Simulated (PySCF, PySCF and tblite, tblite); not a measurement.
# C₅H₇BrO₂: a path driven as rotation about a bond, and NMR exchange, part 2 of 2

PySCF and tblite. Atoms count from 0. Earlier steps stand in the parts before.

## (9) The path in numbers

Job settings and geometry (Å):

```
{"job": {"smiles": "CC(=O)C(Br)=C(C)O", "charge": 0, "mult": 1, "motion": "rotation", "what": "enol ether", "atoms": [5, 7], "drives": [{"terms": [["t", [3, 5, 7, 14], 0.5], ["t", [6, 5, 7, 14], 0.5]], "by": 180, "n": 12}], "study": "path", "level": {"kind": "nmr", "xc": "PBE0", "basis": "pcSseg-1"}, "fields": [60, 250, 500], "first": 2, "seed": 100, "kind": "path"}, "charge": 0, "multiplicity": 1}
C     -2.559047    -0.240987     0.107988
C     -1.264515     0.446580    -0.201109
O     -1.232716     1.570934    -0.705213
C     -0.029393    -0.239118     0.105774
Br    -0.096154    -1.976221     0.885645
C      1.196140     0.315933    -0.143747
C      2.483889    -0.371529     0.163047
O      1.314105     1.514213    -0.680225
H     -2.621260    -0.459353     1.173058
H     -2.619640    -1.185799    -0.430059
H     -3.386388     0.400482    -0.183412
H      2.547718    -1.316216    -0.375363
H      2.551843    -0.593245     1.227297
H      3.308510     0.272300    -0.129459
H      0.397174     1.882154    -0.845170
```

Output:

```text
stationary points (kcal/mol above the start)
  n  kind          group   xTB      DFT    lowest mode
  0  minimum      Cs       0.00     0.00      80.2
  1  saddle       C1      16.63    21.58    -517.3
  2  minimum      Cs      11.87    18.10      49.6

GFN2-xTB energies: T/K, barrier G, reaction G (kcal/mol), k forward, k back (1/s)
 150.00    15.67    11.80   9.23e-11   1.45e+07
 200.00    15.62    11.75   7.19e-05   4.99e+08
 250.00    15.56    11.69      0.258   4.29e+09
 298.15    15.52    11.63       52.4   1.75e+10
 350.00    15.47    11.55   3.17e+03    5.2e+10
 400.00    15.44    11.48   6.12e+04   1.15e+11
 500.00    15.39    11.33   3.92e+06    3.5e+11

PBE0/pcSseg-1 + D3(BJ) energies: T/K, barrier G, reaction G (kcal/mol), k forward, k back (1/s)
 150.00    20.62    18.03   5.63e-18   1.04e+09
 200.00    20.57    17.98   2.79e-10   1.23e+10
 250.00    20.52    17.92   1.21e-05   5.55e+10
 298.15    20.47    17.85     0.0123    1.5e+11
 350.00    20.43    17.78       2.57   3.24e+11
 400.00    20.39    17.70        121   5.68e+11
 500.00    20.34    17.55   2.69e+04   1.26e+12
```

Barriers by level (kcal/mol; entropies in cal/(mol K)). Zero-point and thermal terms come from xTB in every row. ΔG‡ leaves symmetry out; the rate counts equivalent paths (a factor of 2); effective ΔG‡, where given, is the barrier that would give that rate by Eyring's equation alone:

```tsv
level	ΔE‡	with zero-point	ΔH‡	ΔS‡	ΔG‡ (298 K)	ΔE of reaction	k at 298 K (1/s)	effective ΔG‡
GFN2-xTB	16.63	15.80	15.98	1.5	15.52	11.87	52	15.11
PBE0/pcSseg-1 + D3(BJ)	21.58	20.75	20.93	1.5	20.47	18.10	0.012	20.06
```

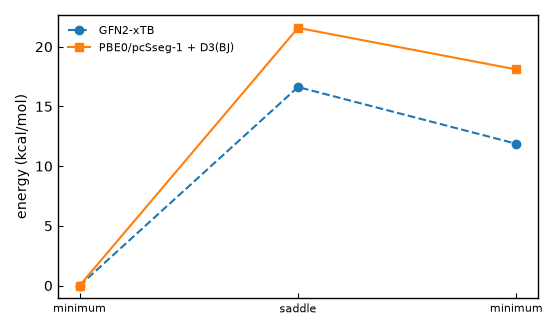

The xTB stationary points, at both levels.

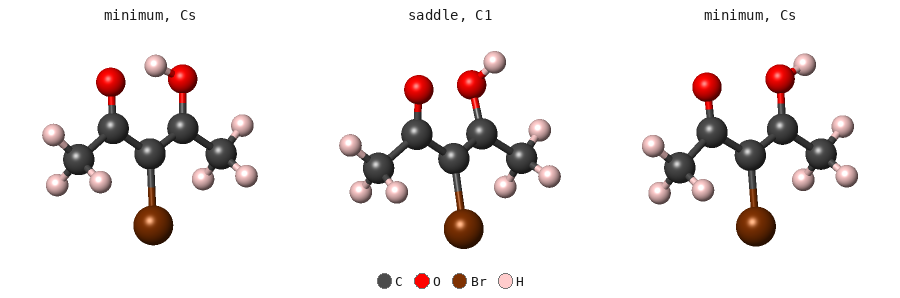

The stationary points in order.

Sites that the driver pairs across this motion, and where their lines would merge (no couplings; faster rotations or exchange between molecules can average them sooner):

```tsv
nucleus	sites: shielding (ppm)	proton frequency (MHz)	spread (Hz)	coalescence (K)	lines at 298 K
¹⁷O	O2: -165.4; O2 (end): -306.4	500	9555	not given	–
¹H	H14: 17.49; H14 (end): 26.58	500	4544	not given	–
¹³C	C5: 2.0; C5 (end): 19.1	500	2154	not given	–
¹³C	C1: -17.8; C1 (end): -6.6	500	1402	not given	–
¹⁷O	O7: 133.5; O7 (end): 145.4	500	811	not given	–
¹³C	C6: 160.4; C6 (end): 155.8	500	581	not given	–
¹³C	C3: 72.6; C3 (end): 70.4	500	280	not given	–
¹³C	C0: 154.9; C0 (end): 153.1	500	217	not given	–
```

A dash: the driver gave no coalescence for this row (it judged the minor form too scarce).

Rows that set an atom against itself at the end compare its shielding in the two forms.

Lines of quadrupolar nuclei are broad, so their coalescence could hardly be seen.

## (10) Shieldings, start: PBE0/pcSseg-1

Job settings and geometry (Å):

```
{"job": {"kind": "nmr", "xc": "PBE0", "basis": "pcSseg-1", "d3": false, "pop": false}, "charge": 0, "multiplicity": 1}
C     -2.559047    -0.240987     0.107988
C     -1.264515     0.446580    -0.201109
O     -1.232716     1.570934    -0.705213
C     -0.029393    -0.239118     0.105774
Br    -0.096154    -1.976221     0.885645
C      1.196140     0.315933    -0.143747
C      2.483889    -0.371529     0.163047
O      1.314105     1.514213    -0.680225
H     -2.621260    -0.459353     1.173058
H     -2.619640    -1.185799    -0.430059
H     -3.386388     0.400482    -0.183412
H      2.547718    -1.316216    -0.375363
H      2.551843    -0.593245     1.227297
H      3.308510     0.272300    -0.129459
H      0.397174     1.882154    -0.845170
```

Output:

```text
coarse grid: 60896 points
cycle   1  E = -2918.1845406821  dE =  8.761e-02  |g| = 1.140e+00  |ddm| = 3.797e+00
cycle   2  E = -2917.6719956300  dE =  5.125e-01  |g| = 1.883e+00  |ddm| = 2.676e+00
cycle   3  E = -2918.3186159046  dE = -6.466e-01  |g| = 4.135e-01  |ddm| = 2.367e+00
cycle   4  E = -2918.3497367708  dE = -3.112e-02  |g| = 1.266e-01  |ddm| = 4.318e-01
cycle   5  E = -2918.3524332169  dE = -2.696e-03  |g| = 4.276e-02  |ddm| = 1.237e-01
cycle   6  E = -2918.3527438034  dE = -3.106e-04  |g| = 1.334e-02  |ddm| = 3.863e-02
cycle   7  E = -2918.3527766138  dE = -3.281e-05  |g| = 3.742e-03  |ddm| = 1.304e-02
cycle   8  E = -2918.3527795993  dE = -2.985e-06  |g| = 1.539e-03  |ddm| = 4.583e-03
final grid: 129136 points
cycle   9  E = -2918.3527928418  dE =  1.147e-06  |g| = 2.783e-03  |ddm| = 4.795e-03
cycle  10  E = -2918.3527881357  dE =  4.706e-06  |g| = 5.425e-03  |ddm| = 7.295e-03
cycle  11  E = -2918.3527945832  dE = -6.448e-06  |g| = 3.426e-04  |ddm| = 4.873e-03
cycle  12  E = -2918.3527946074  dE = -2.424e-08  |g| = 5.668e-05  |ddm| = 2.838e-04
cycle  13  E = -2918.3527946081  dE = -6.662e-10  |g| = 1.416e-05  |ddm| = 5.581e-05
converged SCF energy = -2918.3527946081

GIAO shielding tensors (ppm)
atom      isotropic    diamagn.    paramagn.     s11        s22        s33       span
  0 C      154.863     250.741     -95.878    138.731    144.004    181.855     43.124
  1 C      -17.794     246.212    -264.006    -88.967    -57.146     92.730    181.698
  2 O     -165.449     404.127    -569.576   -528.730   -287.719    320.103    848.833
  3 C       72.623     263.847    -191.224    -17.118    107.697    127.290    144.407
  4 Br    2199.142    3123.860    -924.718   1907.872   1918.609   2770.945    863.073
  5 C        1.985     250.572    -248.587    -89.411     -4.911    100.277    189.688
  6 C      160.421     248.615     -88.194    143.619    154.646    182.999     39.380
  7 O      133.464     393.708    -260.244    -10.012    135.314    275.091    285.103
  8 H       29.041      29.435      -0.393     24.229     30.135     32.760      8.531
  9 H       29.032      29.449      -0.418     24.192     30.166     32.737      8.545
 10 H       29.639      27.828       1.810     25.573     27.690     35.653     10.080
 11 H       29.215      28.872       0.342     24.348     29.644     33.652      9.305
 12 H       29.216      28.862       0.354     24.364     29.611     33.674      9.310
 13 H       29.669      27.479       2.190     24.939     27.989     36.080     11.141
 14 H       17.491      32.344     -14.854      4.921     17.437     30.114     25.193
```

It took 24 s on 1 thread of Arm Neoverse V2, shared host; peak memory 1 GiB.

This run: HOMO -6.87 eV, LUMO -1.52 eV; dipole 1.71 D.

## (11) Single-point energy, saddle of leg 1: PBE0/pcSseg-1

Job settings and geometry (Å):

```
{"job": {"kind": "sp", "xc": "PBE0", "basis": "pcSseg-1", "d3": false, "pop": false}, "charge": 0, "multiplicity": 1}
C     -2.609737    -0.358456     0.045725
C     -1.374711     0.487478    -0.081168
O     -1.406056     1.666513    -0.347986
C     -0.081126    -0.190248     0.168553
Br    -0.108761    -1.816895     1.153006
C      1.114158     0.291617    -0.225936
C      2.421758    -0.353712     0.114335
O      1.162081     1.359379    -1.066703
H     -2.767134    -0.624414     1.090425
H     -2.506099    -1.279256    -0.524808
H     -3.467917     0.205869    -0.309512
H      2.474531    -1.354582    -0.313525
H      2.533500    -0.452682     1.193596
H      3.239922     0.239717    -0.285741
H      1.375591     2.179670    -0.610261
```

Output:

```text
coarse grid: 60896 points
cycle   1  E = -2918.1221634149  dE =  6.943e-02  |g| = 1.192e+00  |ddm| = 3.795e+00
cycle   2  E = -2917.4302996754  dE =  6.919e-01  |g| = 2.113e+00  |ddm| = 3.756e+00
cycle   3  E = -2918.2782087831  dE = -8.479e-01  |g| = 4.503e-01  |ddm| = 3.319e+00
cycle   4  E = -2918.3141704391  dE = -3.596e-02  |g| = 1.524e-01  |ddm| = 4.996e-01
cycle   5  E = -2918.3180093494  dE = -3.839e-03  |g| = 5.010e-02  |ddm| = 1.660e-01
cycle   6  E = -2918.3184734364  dE = -4.641e-04  |g| = 1.460e-02  |ddm| = 5.244e-02
cycle   7  E = -2918.3185214007  dE = -4.796e-05  |g| = 4.969e-03  |ddm| = 1.619e-02
cycle   8  E = -2918.3185264415  dE = -5.041e-06  |g| = 1.791e-03  |ddm| = 6.113e-03
final grid: 129136 points
cycle   9  E = -2918.3185311006  dE =  1.413e-06  |g| = 3.203e-03  |ddm| = 5.404e-03
cycle  10  E = -2918.3185247684  dE =  6.332e-06  |g| = 6.351e-03  |ddm| = 8.964e-03
cycle  11  E = -2918.3185332566  dE = -8.488e-06  |g| = 5.674e-04  |ddm| = 6.124e-03
cycle  12  E = -2918.3185333192  dE = -6.259e-08  |g| = 8.329e-05  |ddm| = 4.715e-04
cycle  13  E = -2918.3185333206  dE = -1.398e-09  |g| = 1.018e-05  |ddm| = 8.690e-05
cycle  14  E = -2918.3185333206  dE = -2.910e-11  |g| = 8.921e-06  |ddm| = 2.155e-05
converged SCF energy = -2918.3185333206
```

It took 13 s on 1 thread of Arm Neoverse V2, shared host; peak memory 0.77 GiB.

In short: HOMO -7.14 eV, LUMO -1.53 eV; dipole 2.28 D.

## (12) Shieldings, end: PBE0/pcSseg-1

Job settings and geometry (Å):

```
{"job": {"kind": "nmr", "xc": "PBE0", "basis": "pcSseg-1", "d3": false, "pop": false}, "charge": 0, "multiplicity": 1}
C     -2.653770    -0.380473     0.128547
C     -1.430523     0.428135    -0.217553
O     -1.496574     1.530287    -0.713933
C     -0.129367    -0.188829     0.077856
Br    -0.104336    -1.927035     0.857150
C      1.069940     0.396608    -0.165619
C      2.372194    -0.269385     0.152314
O      1.101319     1.616844    -0.709778
H     -2.673062    -0.600619     1.194614
H     -2.648954    -1.325020    -0.412850
H     -3.540899     0.186801    -0.140329
H      2.452246    -1.220752    -0.373300
H      2.439600    -0.483159     1.219024
H      3.214214     0.360213    -0.132503
H      2.008469     1.926082    -0.833255
```

Output:

```text
coarse grid: 60896 points
cycle   1  E = -2918.1228020447  dE =  1.036e-01  |g| = 1.193e+00  |ddm| = 3.834e+00
cycle   2  E = -2917.1326636399  dE =  9.901e-01  |g| = 2.376e+00  |ddm| = 4.528e+00
cycle   3  E = -2918.2762597690  dE = -1.144e+00  |g| = 4.761e-01  |ddm| = 4.112e+00
cycle   4  E = -2918.3182869256  dE = -4.203e-02  |g| = 1.737e-01  |ddm| = 6.064e-01
cycle   5  E = -2918.3231474624  dE = -4.861e-03  |g| = 6.533e-02  |ddm| = 1.926e-01
cycle   6  E = -2918.3239951406  dE = -8.477e-04  |g| = 1.743e-02  |ddm| = 7.000e-02
cycle   7  E = -2918.3240597942  dE = -6.465e-05  |g| = 5.113e-03  |ddm| = 1.631e-02
cycle   8  E = -2918.3240646381  dE = -4.844e-06  |g| = 2.574e-03  |ddm| = 8.684e-03
final grid: 129136 points
cycle   9  E = -2918.3241116212  dE =  3.744e-06  |g| = 4.839e-03  |ddm| = 7.219e-03
cycle  10  E = -2918.3240967917  dE =  1.483e-05  |g| = 9.398e-03  |ddm| = 1.337e-02
cycle  11  E = -2918.3241169511  dE = -2.016e-05  |g| = 6.564e-04  |ddm| = 8.928e-03
cycle  12  E = -2918.3241170335  dE = -8.240e-08  |g| = 1.036e-04  |ddm| = 6.388e-04
cycle  13  E = -2918.3241170358  dE = -2.240e-09  |g| = 1.146e-05  |ddm| = 1.218e-04
cycle  14  E = -2918.3241170358  dE = -1.273e-11  |g| = 6.982e-06  |ddm| = 2.260e-05
converged SCF energy = -2918.3241170358

GIAO shielding tensors (ppm)
atom      isotropic    diamagn.    paramagn.     s11        s22        s33       span
  0 C      153.138     252.214     -99.075    136.062    142.372    180.981     44.919
  1 C       -6.641     241.403    -248.044    -96.376    -14.263     90.716    187.092
  2 O     -306.355     401.285    -707.640   -884.470   -376.751    342.157   1226.627
  3 C       70.398     261.222    -190.824    -12.927    104.814    119.308    132.235
  4 Br    2160.139    3123.658    -963.519   1832.090   1916.431   2731.895    899.806
  5 C       19.112     249.255    -230.143    -64.628     17.001    104.963    169.591
  6 C      155.801     250.348     -94.547    127.107    158.092    182.204     55.097
  7 O      145.422     388.597    -243.176     34.052    190.893    211.320    177.269
  8 H       29.076      29.673      -0.597     24.219     30.127     32.883      8.664
  9 H       29.068      29.673      -0.605     24.196     30.133     32.875      8.679
 10 H       29.786      27.728       2.057     25.956     27.756     35.644      9.688
 11 H       28.829      29.527      -0.698     23.725     29.666     33.095      9.371
 12 H       28.846      29.482      -0.636     23.847     29.485     33.207      9.361
 13 H       30.489      29.171       1.318     25.925     28.970     36.572     10.647
 14 H       26.578      31.638      -5.060     20.335     25.078     34.320     13.985
```

It took 25 s on 1 thread of Arm Neoverse V2, shared host; peak memory 1 GiB.

In short: HOMO -6.70 eV, LUMO -1.13 eV; dipole 3.96 D.

## (13) Second level: PBE0/pcSseg-1

Job settings and geometry (Å):

```
{"job": {"smiles": "CC(=O)C(Br)=C(C)O", "charge": 0, "mult": 1, "motion": "rotation", "what": "enol ether", "atoms": [5, 7], "drives": [{"terms": [["t", [3, 5, 7, 14], 0.5], ["t", [6, 5, 7, 14], 0.5]], "by": 180, "n": 12}], "study": "path", "level": {"kind": "nmr", "xc": "PBE0", "basis": "pcSseg-1", "wide": true, "d3": false}, "fields": [60, 250, 500], "first": 2, "seed": 100, "kind": "pathvar"}, "charge": 0, "multiplicity": 1}
C     -2.559047    -0.240987     0.107988
C     -1.264515     0.446580    -0.201109
O     -1.232716     1.570934    -0.705213
C     -0.029393    -0.239118     0.105774
Br    -0.096154    -1.976221     0.885645
C      1.196140     0.315933    -0.143747
C      2.483889    -0.371529     0.163047
O      1.314105     1.514213    -0.680225
H     -2.621260    -0.459353     1.173058
H     -2.619640    -1.185799    -0.430059
H     -3.386388     0.400482    -0.183412
H      2.547718    -1.316216    -0.375363
H      2.551843    -0.593245     1.227297
H      3.308510     0.272300    -0.129459
H      0.397174     1.882154    -0.845170
```

Output:

```text
stationary points (kcal/mol above the start)
  n  kind          group   xTB      DFT    lowest mode
  0  minimum      Cs       0.00     0.00      80.2
  1  saddle       C1      16.63    21.50    -517.3
  2  minimum      Cs      11.87    18.00      49.6

GFN2-xTB energies: T/K, barrier G, reaction G (kcal/mol), k forward, k back (1/s)
 150.00    15.67    11.80   9.23e-11   1.45e+07
 200.00    15.62    11.75   7.19e-05   4.99e+08
 250.00    15.56    11.69      0.258   4.29e+09
 298.15    15.52    11.63       52.4   1.75e+10
 350.00    15.47    11.55   3.17e+03    5.2e+10
 400.00    15.44    11.48   6.12e+04   1.15e+11
 500.00    15.39    11.33   3.92e+06    3.5e+11

PBE0/pcSseg-1 + D3(BJ) energies: T/K, barrier G, reaction G (kcal/mol), k forward, k back (1/s)
 150.00    20.62    18.03   5.63e-18   1.04e+09
 200.00    20.57    17.98   2.79e-10   1.23e+10
 250.00    20.52    17.92   1.21e-05   5.55e+10
 298.15    20.47    17.85     0.0123    1.5e+11
 350.00    20.43    17.78       2.57   3.24e+11
 400.00    20.39    17.70        121   5.68e+11
 500.00    20.34    17.55   2.69e+04   1.26e+12

PBE0/pcSseg-1 energies: T/K, barrier G, reaction G (kcal/mol), k forward, k back (1/s)
 150.00    20.54    17.93   7.34e-18   9.61e+08
 200.00    20.49    17.87    3.4e-10   1.16e+10
 250.00    20.44    17.81   1.42e-05    5.3e+10
 298.15    20.39    17.75      0.014   1.44e+11
 350.00    20.35    17.68       2.88   3.13e+11
 400.00    20.31    17.60        133   5.52e+11
 500.00    20.26    17.45   2.91e+04   1.23e+12
```

Barriers by level (kcal/mol; entropies in cal/(mol K)). Zero-point and thermal terms come from xTB in every row. ΔG‡ leaves symmetry out; the rate counts equivalent paths (a factor of 2); effective ΔG‡, where given, is the barrier that would give that rate by Eyring's equation alone:

```tsv
level	ΔE‡	with zero-point	ΔH‡	ΔS‡	ΔG‡ (298 K)	ΔE of reaction	k at 298 K (1/s)	effective ΔG‡
GFN2-xTB	16.63	15.80	15.98	1.5	15.52	11.87	52	15.11
PBE0/pcSseg-1 + D3(BJ)	21.58	20.75	20.93	1.5	20.47	18.10	0.012	20.06
PBE0/pcSseg-1	21.50	20.68	20.85	1.5	20.39	18.00	0.014	19.98
```

## (14) Results

The summary covers parts 1 to 2.

| quantity | value |
| --- | --- |
| barrier (PBE0/pcSseg-1 + D3(BJ)) | ΔE‡ 21.6, ΔG‡(298 K) 20.5 kcal/mol |
| barrier (GFN2-xTB) | ΔE‡ 16.6 kcal/mol |
| rate at 298 K | 0.012 s⁻¹ |
| end of the path | 18.1 kcal/mol from the start |

What this shows: DFT puts the top 21.6 kcal/mol above the start (xTB: 16.6); the rate from the DFT barrier is 0.012 s⁻¹ at 298 K. An error of 1.4 kcal/mol changes that rate tenfold.
